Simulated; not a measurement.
Consider AlCuAs (slab).

```
Al As Cu
1.0
     4.03816    0.00000    0.00000
    -2.01908    3.49715    0.00000
     0.00000    0.00000   17.55864
Al As Cu
1 1 1
Direct
  0.33333 0.66667 0.25393
  0.66667 0.33333 0.22781
  0.33333 0.11111 0.41339
```

A point of a scan over the structure, not its minimum; not relaxed (largest force 0.7 eV/Å); PAW files of the earlier set (soft_1); the program warned that a starting moment wasn't kept; spin-polarised, but the moments vanished.

The calculation used DFT PBE+D3(BJ), scalar-relativistic, plane waves, PAW.

**What will maps of the valence pseudo-density and electron localisation function show?**

Al–As (2.38 Å): ρ is about 0.53 e/Å³ halfway; the ELF peaks at about 0.90 between the atoms.

**Metal or insulator at this level of theory?**

It is gapless in this calculation (a metal or semimetal).

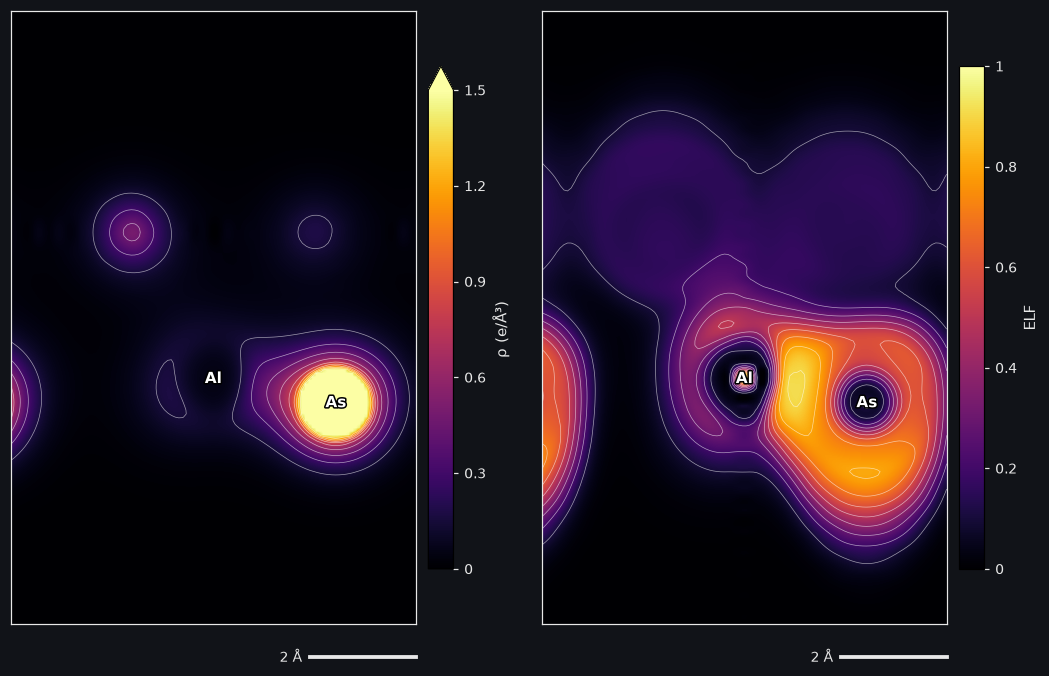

Computed valence pseudo-density and electron localisation function on the (110) plane of the calculation cell, a cut from vacuum to vacuum, in this order. Atoms just off the plane (Cu, 0.9 Å away) can leave unmarked features too.

The density is the valence pseudo-density of a PAW calculation; it isn't the true density close to the nuclei.

The PBE+D3(BJ) single point behind this (3 atoms in its input) took 1.7 min of wall time on one thread of Intel Xeon Platinum 8259CL (Skylake/Cascade Lake), with a peak memory of 0.72 GiB. The command was `dft run input.yaml --threads 1 --pin off --max-ram 3072MiB --backend cpu --events-out ev --progress --plain --runs-dir out`. The host was shared, and the program was a development build.
